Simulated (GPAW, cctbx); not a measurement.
# What bonds do to a routine refinement of TiAl

TiAl (space group P4/mmm, No. 123); a = 2.832 Å and c = 4.070 Å. X-ray intensities were simulated from a density by PBE in GPAW (a 700 eV cutoff and 14 × 14 × 10 k-points), with known thermal motion and noise (60,000 counts for the strongest reflection, and 1 % on top), and then refined in cctbx with spherical atoms, as is usual. The goodness of fit tells how far the misfit exceeds the noise, for three ranges of the data; d is the spacing of the reflecting planes.

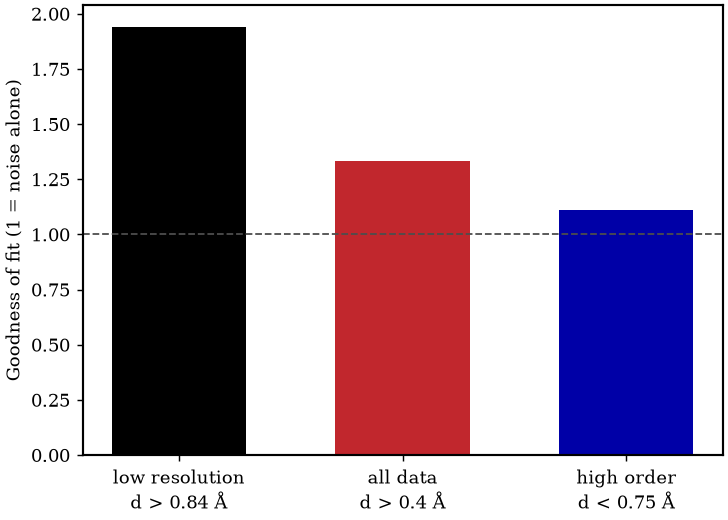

With the low-resolution data alone the goodness of fit is 1.9, with the high-order data 1.1. The shared and shifted outer electrons show at low angles; at high angles the cores do nearly all of the scattering, and they stay spherical. In all three fits the displacement parameters stay within 5 % or three standard uncertainties of the true ones.

| data | unique reflections | goodness of fit | R1 (%) |
| --- | --- | --- | --- |
| low resolution | 30 | 1.94 | 0.44 |
| all data | 199 | 1.33 | 0.44 |
| high order | 159 | 1.11 | 0.42 |

Whether TiAl takes this structure at room conditions isn't tested here.

Measured cost of the runs behind these results (TiAl), on shared hosts:

| program | run | level | atoms | k-mesh | cutoff | hardware | runs | wall time |
| --- | --- | --- | --- | --- | --- | --- | --- | --- |
| GPAW | SCF and density | PBE | 2 | 14×14×10 | 700 eV | 4 MPI ranks of Arm Neoverse V2 | 1 | 15 s |
| cctbx | simulated reflections | – | – | – | – | 1 thread of Arm Neoverse V2 | 1 | 0.23 s |
| cctbx | refinement | – | – | – | – | 1 thread of Arm Neoverse V2 | 3 | 0.42 to 0.47 s each |

Each time is that of one step. Some steps read the files of earlier runs, which need not all be listed here.
